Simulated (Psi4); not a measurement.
## GeBSiH7F (charge −1): interaction calculation (part 1 of 3)

- system: GeBSiH7F, charge −1
- method: MP2/3-21G, RHF (Psi4 1.11)

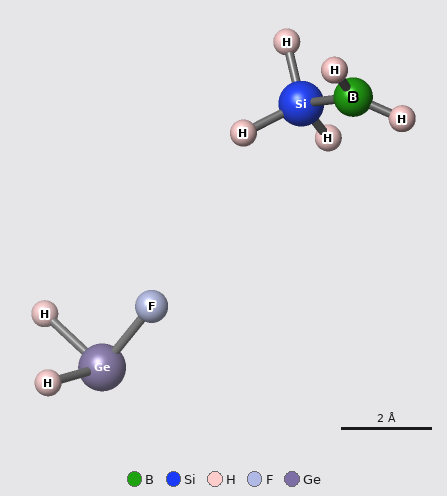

**Figure 1.** The input geometry (ball-and-stick view, seen at a tilt). Sticks mark near contacts.

### The input (job.dat)
```
memory 1600 mb

molecule {
  0 1
  B     -0.051940    -1.179300     0.210840
  Si     0.080360     0.795000    -0.141960
  H     -1.134740    -1.680900     0.296640
  H      0.897660    -1.892800     0.341940
  H     -0.624740     1.103100    -1.420660
  H     -0.632340     1.526400     0.946140
  H      1.465760     1.328500    -0.232960
  --
  -1 1
  F      1.852080     4.701510    -4.921810
  Ge     2.271280     5.852650    -6.429490
  H      0.887960     5.214180    -7.644890
  H      1.204760     7.390160    -5.892310
  symmetry c1
  no_reorient
  no_com
}

set globals {
  basis 3-21G
  reference rhf
  freeze_core true
  df_basis_scf def2-universal-jkfit
}

energy("mp2", bsse_type=['cp', 'nocp'])
print_variables()
```

Hardware: 1 thread of Intel Xeon @ 2.90GHz (Ice Lake), 64 GiB of memory available, shared host.

Launch command:
```bash
psi4 -i job.dat -o job.out -n 1
```

### Log
```
Psi4 1.11 release

  //>>>>>>>>>>>>>>>>>>>>>>>>>>>>>>>>>>>//
  //   ManyBody Setup: N-Body Levels 2 //
  //<<<<<<<<<<<<<<<<<<<<<<<<<<<<<<<<<<<//

    Model chemistry "(auto)" (§A):          5
        Number of 1-body computations:      4 (nocp: 2, cp: 2, vmfc_compute: 0)
        Number of 2-body computations:      1 (nocp: 1, cp: 1, vmfc_compute: 0)

    -----------------------------------------------------------------------
                               Psi4 1.11 release

    h
    h
    h

    -----------------------------------------------------------------------

    Memory:     1.5 GiB
    Threads:    1
                ecpint, einsums, f̶o̶r̶t̶e̶, gauxc, gcp, g̶d̶m̶a̶, geometric, g̶p̶u̶_̶d̶f̶c̶c̶,
                i̶n̶t̶e̶g̶r̶a̶t̶o̶r̶x̶x̶, i̶p̶i̶, libefp, m̶d̶i̶, m̶p̶2̶d̶, m̶r̶c̶c̶, ooo,
                o̶p̶e̶n̶f̶e̶r̶m̶i̶o̶n̶p̶s̶i̶4̶, pcmsolver, p̶s̶i̶4̶f̶o̶c̶k̶c̶i̶, p̶s̶i̶x̶a̶s̶,
                p̶y̶e̶i̶n̶s̶u̶m̶s̶, r̶e̶s̶p̶, s̶i̶m̶i̶n̶t̶, s̶n̶s̶m̶p̶2̶,
                v̶2̶r̶d̶m̶_̶c̶a̶s̶s̶c̶f̶

    SCF Algorithm Type (re)set to DF.

   => Loading Basis Set <=

    Name: 3-21G
    Role: ORBITAL
    Keyword: BASIS

         ---------------------------------------------------------
                                   SCF
                              RHF Reference
                        1 Threads,   1525 MiB Core
         ---------------------------------------------------------

  ==> Geometry <==

    Molecular point group: c1
    Full point group: C1

    Geometry (in Bohr), charge = 0, multiplicity = 1:

       Center              X                  Y                   Z               Mass
    ------------   -----------------  -----------------  -----------------  -----------------
         B           -0.098152374956    -2.228554019752     0.398429856292    11.009305360000
         SI           0.151858391442     1.502332269739    -0.268265520770    27.976926534650
         H           -2.144347823602    -3.176440644282     0.560568357856     1.007825032230
         H            1.696331553778    -3.576873610267     0.646172951339     1.007825032230
         H           -1.180587499618     2.084556888993    -2.684658317393     1.007825032230
         H           -1.194949418172     2.884477957899     1.787945476341     1.007825032230
         H            2.769884965651     2.510501157671    -0.440230598187     1.007825032230

  Running in c1 symmetry.

  Rotational constants: A =      2.11407  B =      0.34210  C =      0.32782 [cm^-1]
  Rotational constants: A =  63378.18249  B =  10256.02537  C =   9827.66753 [MHz]
  Nuclear repulsion =   47.564448936710896

  Charge       = 0
  Multiplicity = 1
  Electrons    = 24
  Nalpha       = 12
  Nbeta        = 12

  ==> Algorithm <==

  SCF Algorithm Type is DF.
  DIIS enabled.
  MOM disabled.
  Fractional occupation disabled.
  Guess Type is SAD.
  Energy threshold   = 1.00e-08
  Density threshold  = 1.00e-08
  Integral threshold = 1.00e-12

  ==> Primary Basis <==

  Basis Set: 3-21G
    Blend: 3-21G
    Number of shells: 22
    Number of basis functions: 32
    Number of Cartesian functions: 32
    Spherical Harmonics?: false
    Max angular momentum: 1

   => Loading Basis Set <=

    Name: DEF2-UNIVERSAL-JKFIT
    Role: JKFIT
    Keyword: DF_BASIS_SCF

  ==> Integral Setup <==

  DFHelper Memory: AOs need 0.004 GiB; user supplied 1.118 GiB.
  SCF_SUBTYPE=INCORE selected. In-core MEM_DF algorithm will be used.
  Using in-core AOs.

  ==> MemDFJK: Density-Fitted J/K Matrices <==

    J tasked:                   Yes
    K tasked:                   Yes
    wK tasked:                   No
    Memory [MiB]:              1144
    Algorithm:                 Core
    Schwarz Cutoff:           1E-12
    Mask sparsity (%):       0.1953
    Fitting Condition:        1E-10

   => Auxiliary Basis Set <=

  Basis Set: DEF2-UNIVERSAL-JKFIT
    Blend: DEF2-UNIVERSAL-JKFIT
    Number of shells: 93
    Number of basis functions: 344
    Number of Cartesian functions: 344
    Spherical Harmonics?: false
    Max angular momentum: 4

  Minimum eigenvalue in the overlap matrix is 1.5137700885E-02.
  Reciprocal condition number of the overlap matrix is 4.0078722875E-03.
    Using symmetric orthogonalization.

  ==> Pre-Iterations <==

  SCF Guess: Superposition of Atomic Densities via on-the-fly atomic UHF (no occupation information).

   -------------------------
    Irrep   Nso     Nmo
   -------------------------
     A         32      32
   -------------------------
    Total      32      32
   -------------------------

  ==> Iterations <==

                           Total Energy        Delta E     RMS |[F,P]|

   @DF-RHF iter SAD:  -313.89721684001557   -3.13897e+02   0.00000e+00
   @DF-RHF iter   1:  -314.76475576050279   -8.67539e-01   3.39735e-03 ADIIS/DIIS
   @DF-RHF iter   2:  -314.78120559156730   -1.64498e-02   9.13153e-04 ADIIS/DIIS
   @DF-RHF iter   3:  -314.78276699377182   -1.56140e-03   2.72068e-04 ADIIS/DIIS
   @DF-RHF iter   4:  -314.78294650412897   -1.79510e-04   5.08795e-05 DIIS
   @DF-RHF iter   5:  -314.78295209859289   -5.59446e-06   8.42580e-06 DIIS
   @DF-RHF iter   6:  -314.78295222807105   -1.29478e-07   1.42948e-06 DIIS
   @DF-RHF iter   7:  -314.78295223148291   -3.41186e-09   2.07076e-07 DIIS
   @DF-RHF iter   8:  -314.78295223153987   -5.69571e-11   3.27835e-08 DIIS
   @DF-RHF iter   9:  -314.78295223154151   -1.64846e-12   3.92245e-09 DIIS
  Energy and wave function converged.

  ==> Post-Iterations <==

    Orbital Energies [Eh]
    ---------------------

    Doubly Occupied:

       1A    -68.273265     2A     -7.582986     3A     -6.090364
       4A     -4.185966     5A     -4.185713     6A     -4.185570
       7A     -0.759816     8A     -0.660337     9A     -0.518667
      10A     -0.477751    11A     -0.462491    12A     -0.420257

    Virtual:

      13A      0.051027    14A      0.186465    15A      0.197494
      16A      0.229284    17A      0.312191    18A      0.336600
      19A      0.370007    20A      0.475035    21A      0.490061
      22A      0.503395    23A      0.535537    24A      0.628097
      25A      0.642865    26A      0.697694    27A      1.103722
      28A      1.336864    29A      1.356416    30A      1.359176
      31A      1.401328    32A      1.438683

    Final Occupation by Irrep:
              A
    DOCC [    12 ]
    NA   [    12 ]
    NB   [    12 ]

  @DF-RHF Final Energy:  -314.78295223154151

   => Energetics <=

    Nuclear Repulsion Energy =             47.5644489367108960
    One-Electron Energy =                -529.0884397169152180
    Two-Electron Energy =                 166.7410385486628002
    Total Energy =                       -314.7829522315415147

Computation Completed

Properties will be evaluated at   0.000000,   0.000000,   0.000000 [a0]

Properties computed using the SCF density matrix

 Multipole Moments:

 ------------------------------------------------------------------------------------
     Multipole            Electronic (a.u.)      Nuclear  (a.u.)        Total (a.u.)
 ------------------------------------------------------------------------------------

 L = 1.  Multiply by 2.5417464519 to convert [e a0] to [Debye]
 Dipole X            :         -1.5706012            1.5815874            0.0109862
 Dipole Y            :        -10.7953041           10.6161034           -0.1792007
 Dipole Z            :          1.9259633           -1.8937701            0.0321932
 Magnitude           :                                                    0.1824006

 ------------------------------------------------------------------------------------

	total time  =          1 seconds =       0.02 minutes

  //>>>>>>>>>>>>>>>>>>>>>>>>>>>>>>>>>>>//
  //               DFMP2               //
  //<<<<<<<<<<<<<<<<<<<<<<<<<<<<<<<<<<<//

   => Loading Basis Set <=

    Name: (3-21G AUX)
    Role: RIFIT
    Keyword: DF_BASIS_MP2

	 --------------------------------------------------------
	                          DF-MP2
	      2nd-Order Density-Fitted Moller-Plesset Theory
	              RMP2 Wavefunction,   1 Threads

	 --------------------------------------------------------

   => Auxiliary Basis Set <=

  Basis Set: (3-21G AUX)
    Blend: DEF2-SVP-RI
    Number of shells: 66
    Number of basis functions: 180
    Number of Cartesian functions: 203
    Spherical Harmonics?: true
    Max angular momentum: 3

	 --------------------------------------------------------
	                 NBF =    32, NAUX =   180
	 --------------------------------------------------------
	   CLASS    FOCC     OCC    AOCC    AVIR     VIR    FVIR
	   PAIRS       6      12       6      20      20       0
	 --------------------------------------------------------

	-----------------------------------------------------------
	 ==================> DF-MP2 Energies <====================
	-----------------------------------------------------------
	 Reference Energy          =    -314.7829522315415147 [Eh]
	 Singles Energy            =      -0.0000000000000000 [Eh]
	 Same-Spin Energy          =      -0.0129203683057844 [Eh]
	 Opposite-Spin Energy      =      -0.0962831529577158 [Eh]
	 Correlation Energy        =      -0.1092035212635002 [Eh]
	 Total Energy              =    -314.8921557528050243 [Eh]
	-----------------------------------------------------------
	 ================> DF-SCS-MP2 Energies <==================
	-----------------------------------------------------------
	 SCS Same-Spin Scale       =       0.3333333333333333 [-]
	 SCS Opposite-Spin Scale   =       1.2000000000000000 [-]
	 SCS Same-Spin Energy      =      -0.0043067894352615 [Eh]
	 SCS Opposite-Spin Energy  =      -0.1155397835492590 [Eh]
	 SCS Correlation Energy    =      -0.1198465729845204 [Eh]
	 SCS Total Energy          =    -314.9027988045260145 [Eh]
	-----------------------------------------------------------

	total time  =          0 seconds =       0.00 minutes

    Psi4 run time: 0:00:00.70

    -----------------------------------------------------------------------
                               Psi4 1.11 release

    h
    h
    h

    -----------------------------------------------------------------------

    Memory:     1.5 GiB
    Threads:    1
                ecpint, einsums, f̶o̶r̶t̶e̶, gauxc, gcp, g̶d̶m̶a̶, geometric, g̶p̶u̶_̶d̶f̶c̶c̶,
                i̶n̶t̶e̶g̶r̶a̶t̶o̶r̶x̶x̶, i̶p̶i̶, libefp, m̶d̶i̶, m̶p̶2̶d̶, m̶r̶c̶c̶, ooo,
                o̶p̶e̶n̶f̶e̶r̶m̶i̶o̶n̶p̶s̶i̶4̶, pcmsolver, p̶s̶i̶4̶f̶o̶c̶k̶c̶i̶, p̶s̶i̶x̶a̶s̶,
                p̶y̶e̶i̶n̶s̶u̶m̶s̶, r̶e̶s̶p̶, s̶i̶m̶i̶n̶t̶, s̶n̶s̶m̶p̶2̶,
                v̶2̶r̶d̶m̶_̶c̶a̶s̶s̶c̶f̶

    SCF Algorithm Type (re)set to DF.

  ==> Geometry <==

    Molecular point group: c1
    Full point group: C1

    Geometry (in Bohr), charge = -1, multiplicity = 1:

       Center              X                  Y                   Z               Mass
    ------------   -----------------  -----------------  -----------------  -----------------
         F            3.499923962438     8.884566276101    -9.300872941540    18.998403162730
         GE           4.292097154230    11.059905608161   -12.149975226370    73.921177761000
         H            1.678001210362     9.853372168840   -14.446748359251     1.007825032230
         H            2.276666446907    13.965378423313   -11.134852146296     1.007825032230

  Running in c1 symmetry.

  Rotational constants: A =      2.10499  B =      0.00238  C =      0.00238 [cm^-1]
  Rotational constants: A =  63105.87413  B =     71.29479  C =     71.28440 [MHz]
  Nuclear repulsion =   99.273860685779013

  Charge       = -1
  Multiplicity = 1
  Electrons    = 44
  Nalpha       = 22
  Nbeta        = 22

  ==> Primary Basis <==

  Basis Set: 3-21G
    Blend: 3-21G
    Number of shells: 19
    Number of basis functions: 36
    Number of Cartesian functions: 36
    Spherical Harmonics?: false
    Max angular momentum: 2

  ==> Integral Setup <==

  DFHelper Memory: AOs need 0.007 GiB; user supplied 1.118 GiB.
  SCF_SUBTYPE=INCORE selected. In-core MEM_DF algorithm will be used.
  Using in-core AOs.

  ==> MemDFJK: Density-Fitted J/K Matrices <==
```

The Psi4 run behind this (11 atoms in its input) took 7.2 s of wall time on one thread of Intel Xeon Platinum 8375C (Ice Lake). The machine was shared with other jobs.
